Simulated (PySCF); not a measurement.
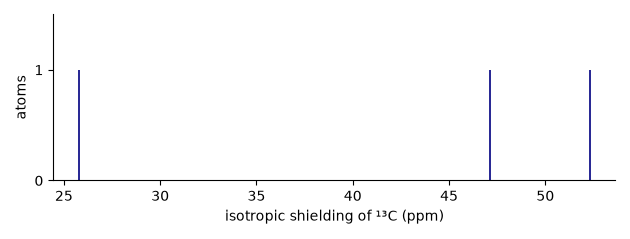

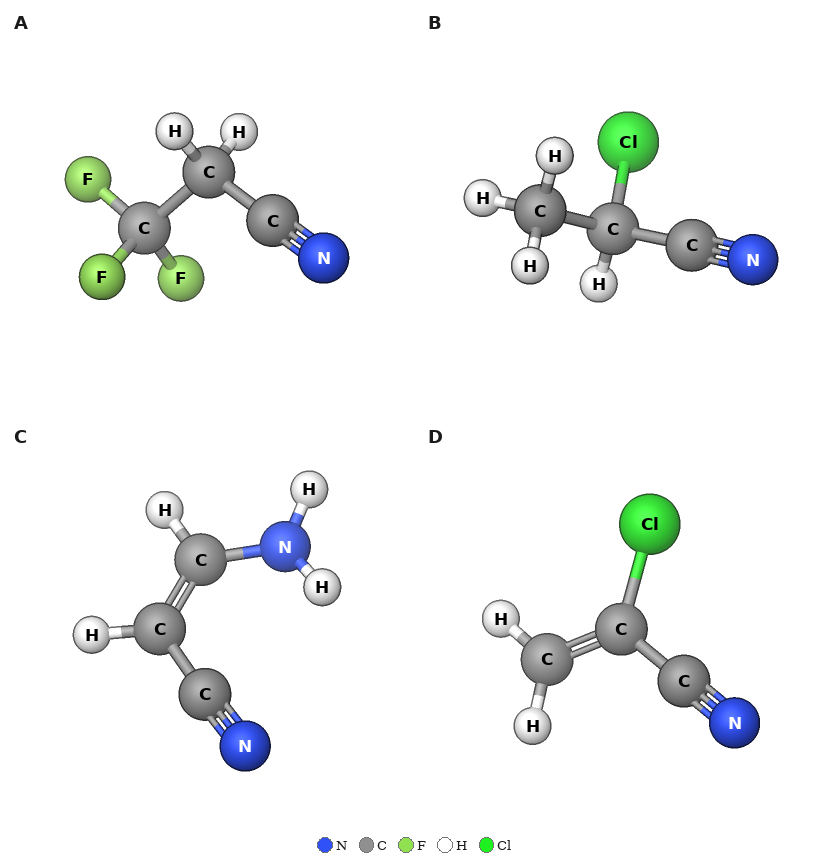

The sticks are computed shieldings of one of the molecules, for one fixed geometry (PBE0-D3(BJ)/def2-TZVP) without averaging over rotations. Low shielding means a high chemical shift. Method: GIAO WP04/pcSseg-2 NMR shielding, non-relativistic, IEF-PCM chloroform (PySCF 2.14.0).

### Which molecule gives this pattern?

D, `C=C(Cl)C#N`. Its 3 C atoms give lines at 25.8, 47.1, 52.3 ppm.

Time and hardware: 4 timed runs behind this (WP04/pcSseg-2 NMR shielding; inputs of 7 to 9 atoms) took 24 to 52 s of wall time each, on one thread of Arm Neoverse N1. The hosts were shared, so the times are rough.
